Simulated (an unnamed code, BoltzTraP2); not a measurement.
# LiBeH3 (invented, perovskite type): deformation potentials from strained cells

Aim: how do the band edges of LiBeH3 (invented, perovskite type) move and split under small strains? The cell was relaxed beforehand at this level; its volume lies 37.9 % under that of the starting entry.

Main program and level: unnamed code; DFT PBEsol, scalar-relativistic, plane waves, PAW.

### Step 1. Set-up

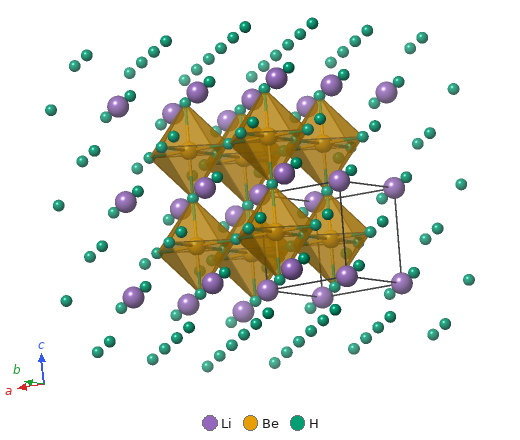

Start, viewed from a free direction; lithium purple, beryllium orange, hydrogen teal. 2×2×2 cells are drawn. Some periodic images of atoms are drawn too.

### Step 2. Tighter thresholds

The runs that follow take small differences, which need a base closer to rest than an ordinary relaxation gives.

Contents of input.yaml:

```yaml
crystal:
  lattice:
    - [3.1561177112, 0.0, 0.0]
    - [0.0, 3.1561177112, 0.0]
    - [0.0, 0.0, 3.1561177112]
  atoms:
    - { symbol: Li, position: [0.0, 0.0, 0.0] }
    - { symbol: Be, position: [0.5, 0.5, 0.5] }
    - { symbol: H, position: [0.5, 0.5, 0.0] }
    - { symbol: H, position: [0.5, 0.0, 0.5] }
    - { symbol: H, position: [0.0, 0.5, 0.5] }
kpoints:
  mp_grid: { grid: [8, 8, 8] }
hamiltonian:
  xc: pbesol
scf:
  occupations: { method: fixed }
output:
  forces: true
  stress: true
  eigenvalues: true
relax:
  adjacent_minimum: "off"
  f_tol: 0.001
  max_steps: 60
  cell: { stress_tol: 0.01 }
```

On the command line:

```
> dft run input.yaml --threads 4 --pin off --max-ram 9216MiB --backend cpu --events-out ev --progress --plain --runs-dir out
```

Numbers of over 12 decimals in the logs are rounded to 6 here.

What it wrote:

```text
Engine: dft, x86_64-unknown-linux-gnu
Pseudopotentials: kind: paw
Pseudopotential: Li, paw, valence charge 3, recommended cutoff 420 eV (normal), Li.paw
Pseudopotential: Be, paw, valence charge 2, recommended cutoff 420 eV (normal), Be.paw
Pseudopotential: H, paw, valence charge 1, recommended cutoff 420 eV (normal), H.paw
Functional definition: PBEsol
  exchange = pbesol_x
[...]
cell:  # Å, volume = 31.4383 Å³
    - [3.1561177112, 0.0, 0.0]
    - [0.0, 3.1561177112, 0.0]
    - [0.0, 0.0, 3.1561177112]
  atoms:
    - { symbol: Li, position: [0.0, 0.0, 0.0] }
    - { symbol: Be, position: [0.5, 0.5, 0.5] }
    - { symbol: H, position: [0.5, 0.5, 0.0] }
    - { symbol: H, position: [0.5, 0.0, 0.5] }
    - { symbol: H, position: [0.0, 0.5, 0.5] }
[key lines of the parts left out:]
SCF converged after 4 iterations
Free energy (F): -340.942738 eV
Fermi energy:    4.344854 eV
P = ⅓ Tr σ = -0.0021 GPa (-0.021 kbar)
```

It took 0.84 s on 4 threads of Intel Xeon Platinum 8259CL at 2.50GHz (Skylake/Cascade Lake), shared host; peak memory 0.35 GiB; 2.3 s of CPU time.

Little changed from the start: no atom moved by 0.005 Å and no cell edge by 0.1 %.

This step gave:

```
free energy                         : -340.9427 eV
pressure                            : -0.002051 GPa
energy per atom                     : -68.1885 eV
volume per atom                     : 6.288 Å³
VBM k                               : 0, 0, -0.5
CBM k                               : -0.5, -0.5, -0.5
gap on the ground-state mesh        : 1.152 eV
direct gap on the ground-state mesh : 3.072 eV
```

### Step 3. Effective masses

Central differences along 13 directions give the curvature at each extremum. Two step lengths are used, which the caption names.

input.yaml, the sections that differ from step 2:

```yaml
scf:
  occupations: { method: gaussian, width: 0.01 }
  n_extra_bands: 11
output:
  eigenvalues: true
  eigenstates:
    kpoints:
      - [-0.5, -0.5, -0.5]
      - [-0.495981506, -0.5, -0.5]
      - [-0.5, -0.495981506, -0.5]
      - [-0.5, -0.5, -0.495981506]
      - [-0.497158496, -0.497158496, -0.5]
      - [-0.497158496, -0.502841504, -0.5]
      - [-0.497158496, -0.5, -0.497158496]
      - [-0.497158496, -0.5, -0.502841504]
      [... 98 more points cut here ...]
checkpoint:
  read: start.run
  write: ck
  compress: false
  write_wavefunctions: false
  write_every: 100000
# crystal, kpoints, hamiltonian: as in step 2
# relax: removed
```

What it wrote:

```text
Warning: checkpoint.read: basis.xc_grid differs: saved 2, current 1 (points along each axis for each point of the dense box; where the key is left out runs that use forces, runs that use the stress, dielectric runs by a finite field, finite-displacement phonons, runs of phonons.displacement_patterns under a GGA or a meta-GGA, phonons by method: dfpt, dielectric runs by the response, runs on support functions, runs on [...]
[...]
Fermi energy:    4.921010 eV
[...]
--- Band table (eV; the first three rows and the last of 35) ---
  k-point 0: bands = [-42.3578, -6.7923, 3.5584, 3.5584, 6.6302, 6.6302, 6.6302, 14.5186, ... 7 higher]
  k-point 1: bands = [-42.3570, -6.6229, 2.0275, 3.6596, 6.8244, 6.8244, 8.3463, 14.6615, ... 7 higher]
  k-point 2: bands = [-42.3552, -6.1212, -0.1280, 3.9210, 7.3802, 7.3802, 10.7788, 15.1394, ... 7 higher]
  k-point 34: bands = [-42.3430, -0.8884, -0.8884, -0.8884, 5.4971, 6.1707, 6.1707, 6.1707, ... 7 higher]
[key lines of the parts left out:]
SCF converged after 2 iterations
Free energy (F): -340.942732 eV
```

The job ended after 0.9 s (4 threads; peak memory 0.33 GiB; 2.6 s of CPU time).

This step gave:

| Quantity | Value |
| --- | --- |
| gap | 1.152 eV |
| least direct gap at the extrema | 4.298 eV |

Principal masses from central differences at 0.008 and 0.03 1/Å; none where several bands meet, where no mass tensor could be fitted or where the gap at the point is too small for a parabola. Band extrema:

```csv
band,point,k1,k2,k3,valleys in the zone,degeneracy,E - E_VBM (eV),direct gap there (eV),m1 (m_e),m2 (m_e),m3 (m_e),DOS mass of one valley (m_e),conductivity mass (m_e),non-parabolicity (1/eV)
conduction,R,-0.5,-0.5,-0.5,1,1,1.152,6.386,0.553,0.553,0.553,0.553,0.553,-
valence,X,0,0,-0.5,3,1,0,4.298,0.19,0.19,1.65,0.391,0.27,-
```

The refined gap is 1.152 eV, within a few meV of the value on the ground-state mesh.

### Step 4. Strained cell: uniform, +0.5 %

Uniform scaling of the cell gives the volume potentials and the stiffness against it.

The cell differs from the one that the last finished run ended in (a 3.156 → 3.172 Å, b 3.156 → 3.172 Å, c 3.156 → 3.172 Å).

Contents of input.yaml:

```yaml
crystal:
  lattice:
    - [3.1718982998, 0.0, 0.0]
    - [0.0, 3.1718982998, 0.0]
    - [0.0, 0.0, 3.1718982998]
  atoms:
    - { symbol: Li, position: [0.0, 0.0, 0.0] }
    - { symbol: Be, position: [0.5, 0.5, 0.5] }
    - { symbol: H, position: [0.5, 0.5, 0.0] }
    - { symbol: H, position: [0.5, 0.0, 0.5] }
    - { symbol: H, position: [0.0, 0.5, 0.5] }
kpoints:
  mp_grid: { grid: [8, 8, 8] }
hamiltonian:
  xc: pbesol
scf:
  occupations: { method: gaussian, width: 0.01 }
  n_extra_bands: 7
output:
  forces: true
  stress: true
  eigenvalues: true
  eigenstates:
    kpoints: [[0.5, 0.5, 0.5], [0.0, 0.0, 0.5], [0.0, 0.5, 0.0], [0.5, 0.0, 0.0]]
  write_potential: true
  volumetric_format: npy
```

What it wrote:

```text
[...]
Crystal: 5 atoms, lattice volume = 31.912 Å³
Basis set: ecut = 420 eV, 619 PW (Γ), exchange–correlation on 48×48×48 points (8 copies of the dense FFT grid, shifted against one another)
Bands: 11, of which v1, the nominal top of the filled ones, is band 4 counted from 1 (3 counted from 0)
Symmetry: 48 space group operations
[...]
k-points: 35 of 512
[...]
--- Band table (eV; the first three rows and the last of 35) ---
  k-point 0: bands = [-42.4677, -6.8008, 3.4477, 3.4477, 6.5167, 6.5167, 6.5167, 14.2595, ... 3 higher]
  k-point 1: bands = [-42.4670, -6.6326, 1.9405, 3.5469, 6.7085, 6.7085, 8.2026, 14.4072, ... 3 higher]
  k-point 2: bands = [-42.4652, -6.1348, -0.1910, 3.8034, 7.2572, 7.2572, 10.5926, 14.9433, ... 3 higher]
  k-point 34: bands = [-42.4538, -0.9477, -0.9477, -0.9477, 5.3314, 6.0793, 6.0793, 6.0793, ... 3 higher]
[key lines of the parts left out:]
SCF converged after 6 iterations
Free energy (F): -340.941338 eV
Fermi energy:    4.775505 eV
P = ⅓ Tr σ = -0.9487 GPa (-9.487 kbar)
```

It took 0.63 s on 4 threads; peak memory 0.35 GiB.

From the run's Fermi level; bands 1 to 4 are filled. Levels at the listed points:

```csv
k1,k2,k3,band 2 (eV),band 3 (eV),band 4 (eV),band 5 (eV),band 6 (eV),band 7 (eV)
0.5,0.5,0.5,-5.723,-5.723,-5.723,0.5558,1.304,1.304
0,0,0.5,-9.501,-7.776,-0.5559,3.726,3.726,7.553
0,0.5,0,-9.501,-7.776,-0.5559,3.726,3.726,7.553
0.5,0,0,-9.501,-7.776,-0.5559,3.726,3.726,7.553
```

The pressure is -0.95 GPa.

The run ends at a pressure of -0.95 GPa.

### Step 5. Strained cell: uniform, -0.5 %

The opposite sign, so that central differences cancel the even orders.

The cell differs from the one that the last finished run ended in (a 3.172 → 3.140 Å, b 3.172 → 3.140 Å, c 3.172 → 3.140 Å).

Changes to input.yaml since step 4:

```diff
@@ -2,5 +2,5 @@
   lattice:
-    - [3.1718982998, 0.0, 0.0]
-    - [0.0, 3.1718982998, 0.0]
-    - [0.0, 0.0, 3.1718982998]
+    - [3.1403371226, 0.0, 0.0]
+    - [0.0, 3.1403371226, 0.0]
+    - [0.0, 0.0, 3.1403371226]
   atoms:
```

What it wrote:

```text
[...]
Crystal: 5 atoms, lattice volume = 30.969 Å³
Basis set: ecut = 420 eV, 619 PW (Γ), exchange–correlation on 48×48×48 points (8 copies of the dense FFT grid, shifted against one another)
Bands: 11, of which v1, the nominal top of the filled ones, is band 4 counted from 1 (3 counted from 0)
Symmetry: 48 space group operations
[...]
k-points: 35 of 512
[...]
--- Band table (eV; the first three rows and the last of 35) ---
  k-point 0: bands = [-42.2467, -6.7830, 3.6711, 3.6711, 6.7456, 6.7456, 6.7456, 14.7825, ... 3 higher]
  k-point 1: bands = [-42.2458, -6.6123, 2.1163, 3.7741, 6.9422, 6.9422, 8.4925, 14.9205, ... 3 higher]
  k-point 2: bands = [-42.2439, -6.1067, -0.0637, 4.0408, 7.5052, 7.5052, 10.9680, 15.3389, ... 3 higher]
  k-point 34: bands = [-42.2309, -0.8278, -0.8278, -0.8278, 5.6662, 6.2634, 6.2634, 6.2634, ... 3 higher]
[key lines of the parts left out:]
SCF converged after 6 iterations
Free energy (F): -340.941291 eV
Fermi energy:    5.069377 eV
P = ⅓ Tr σ = 0.9977 GPa (9.977 kbar)
```

Wall time 0.59 s (4 threads); peak memory 0.34 GiB.

From the run's Fermi level; bands 1 to 4 are filled. Levels at the listed points:

```csv
k1,k2,k3,band 2 (eV),band 3 (eV),band 4 (eV),band 5 (eV),band 6 (eV),band 7 (eV)
0.5,0.5,0.5,-5.897,-5.897,-5.897,0.5968,1.194,1.194
0,0,0.5,-9.74,-8.002,-0.5969,3.718,3.718,7.58
0,0.5,0,-9.74,-8.002,-0.5969,3.718,3.718,7.58
0.5,0,0,-9.74,-8.002,-0.5969,3.718,3.718,7.58
```

The pressure is 1.00 GPa.

Between step 3 and this run (strain -0.005 and type uniform) the value for the gap on the ground-state mesh moves from 1.15 eV to 1.19 eV.

### Step 6. Strained cell: along z, +0.5 %

A stretch along z lowers the symmetry: it can split degenerate edges and shift valleys on the z axis against those on x and y.

The cell differs from the one that the last finished run ended in (a 3.140 → 3.156 Å, b 3.140 → 3.156 Å, c 3.140 → 3.172 Å).

Changes to input.yaml since step 5:

```diff
@@ -2,5 +2,5 @@
   lattice:
-    - [3.1403371226, 0.0, 0.0]
-    - [0.0, 3.1403371226, 0.0]
-    - [0.0, 0.0, 3.1403371226]
+    - [3.1561177112, 0.0, 0.0]
+    - [0.0, 3.1561177112, 0.0]
+    - [0.0, 0.0, 3.1718982998]
   atoms:
```

What it wrote:

```text
[...]
Crystal: 5 atoms, lattice volume = 31.596 Å³
Basis set: ecut = 420 eV, 619 PW (Γ), exchange–correlation on 48×48×48 points (8 copies of the dense FFT grid, shifted against one another)
Bands: 11, of which v1, the nominal top of the filled ones, is band 4 counted from 1 (3 counted from 0)
Symmetry: 16 space group operations
[...]
k-points: 75 of 512
[...]
--- Band table (eV; the first three rows and the last of 75) ---
  k-point 0: bands = [-42.3944, -6.7952, 3.4945, 3.5479, 6.5223, 6.6274, 6.6274, 14.4324, ... 3 higher]
  k-point 1: bands = [-42.3937, -6.6275, 1.9683, 3.6468, 6.8190, 6.8190, 8.2410, 14.5690, ... 3 higher]
  k-point 2: bands = [-42.3920, -6.1311, -0.1720, 3.9020, 7.3669, 7.3669, 10.6918, 15.0694, ... 3 higher]
  k-point 74: bands = [-42.3800, -0.9204, -0.9204, -0.8839, 5.4418, 6.1355, 6.1355, 6.1495, ... 3 higher]
[key lines of the parts left out:]
SCF converged after 6 iterations
Free energy (F): -340.942483 eV
Fermi energy:    4.878370 eV
P = ⅓ Tr σ = -0.3211 GPa (-3.211 kbar)
```

Run time: 0.8 s. Hardware: 4 threads; peak memory 0.37 GiB; 2.4 s of CPU time.

From the run's Fermi level; bands 1 to 4 are filled. Levels at the listed points:

```csv
k1,k2,k3,band 2 (eV),band 3 (eV),band 4 (eV),band 5 (eV),band 6 (eV),band 7 (eV)
0.5,0.5,0.5,-5.799,-5.799,-5.762,0.5634,1.257,1.257
0,0,0.5,-9.611,-7.855,-0.5634,3.728,3.728,7.575
0,0.5,0,-9.574,-7.858,-0.5819,3.667,3.756,7.485
0.5,0,0,-9.574,-7.858,-0.5819,3.667,3.756,7.485
```

At this level the gap is 1.13 eV on the k-mesh of the self-consistent run, which can miss the band edges.

### Step 7. Strained cell: along z, -0.5 %

The same strain reversed: the difference of the two runs gives the linear term.

The cell differs from the one that the last finished run ended in (c 3.172 → 3.140 Å).

Changes to input.yaml since step 6:

```diff
@@ -4,3 +4,3 @@
     - [0.0, 3.1561177112, 0.0]
-    - [0.0, 0.0, 3.1718982998]
+    - [0.0, 0.0, 3.1403371226]
   atoms:
```

What it wrote:

```text
[...]
Crystal: 5 atoms, lattice volume = 31.281 Å³
Basis set: ecut = 420 eV, 619 PW (Γ), exchange–correlation on 48×48×48 points (8 copies of the dense FFT grid, shifted against one another)
Bands: 11, of which v1, the nominal top of the filled ones, is band 4 counted from 1 (3 counted from 0)
Symmetry: 16 space group operations
[...]
k-points: 75 of 512
[...]
--- Band table (eV; the first three rows and the last of 75) ---
  k-point 0: bands = [-42.3208, -6.7893, 3.5690, 3.6223, 6.6330, 6.6330, 6.7400, 14.6067, ... 3 higher]
  k-point 1: bands = [-42.3200, -6.6181, 2.0874, 3.6725, 6.8298, 6.8298, 8.4526, 14.7562, ... 3 higher]
  k-point 2: bands = [-42.3180, -6.1112, -0.0836, 3.9401, 7.3937, 7.3937, 10.8655, 15.2104, ... 3 higher]
  k-point 74: bands = [-42.3056, -0.8930, -0.8559, -0.8559, 5.5534, 6.1921, 6.2062, 6.2062, ... 3 higher]
[key lines of the parts left out:]
SCF converged after 6 iterations
Free energy (F): -340.942455 eV
Fermi energy:    4.973128 eV
P = ⅓ Tr σ = 0.3272 GPa (3.272 kbar)
```

Elapsed: 0.82 s, on 4 threads; peak memory 0.36 GiB.

From the run's Fermi level; bands 1 to 4 are filled. Levels at the listed points:

```csv
k1,k2,k3,band 2 (eV),band 3 (eV),band 4 (eV),band 5 (eV),band 6 (eV),band 7 (eV)
0.5,0.5,0.5,-5.866,-5.829,-5.829,0.5803,1.219,1.233
0,0,0.5,-9.637,-7.931,-0.5979,3.707,3.707,7.551
0,0.5,0,-9.675,-7.928,-0.5803,3.678,3.769,7.514
0.5,0,0,-9.675,-7.928,-0.5803,3.678,3.769,7.514
```

The run ends at a pressure of 0.33 GPa.

(Part 1 of 2 ends here.)

[Launcher and loader lines and one remark on files are left out of these logs.]

[Logs are printed without paths, hosts, clocks, repeated set-up lines and the standing remarks that a program may print on its own settings, such as how far it seeks lower states.]

[Hosts, paths, dates, database ids (printed as entryN), source tags and the programs' standing remarks are cut or masked in the printed files.]
